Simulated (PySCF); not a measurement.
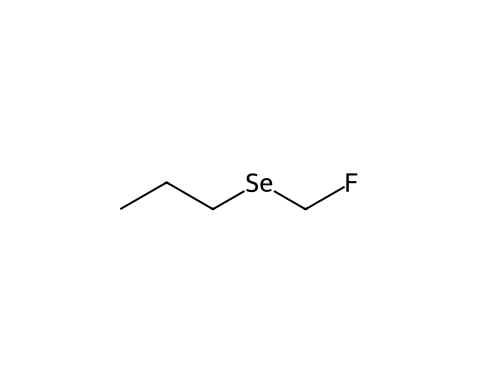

The picture comes from a calculation with PySCF.

A structural formula.

### Transcribe the drawing into SMILES.

CCC[Se]CF

### What is the molecular formula?

C4H9FSe.

### An optimisation with GFN2-xTB gave a structure of which point group?

C1. Other conformers may differ.

Cost: the TDDFT PBE0/def2-SVPD run behind this (15 atoms in its input) took 36 s of wall time on one thread (processor not recorded).
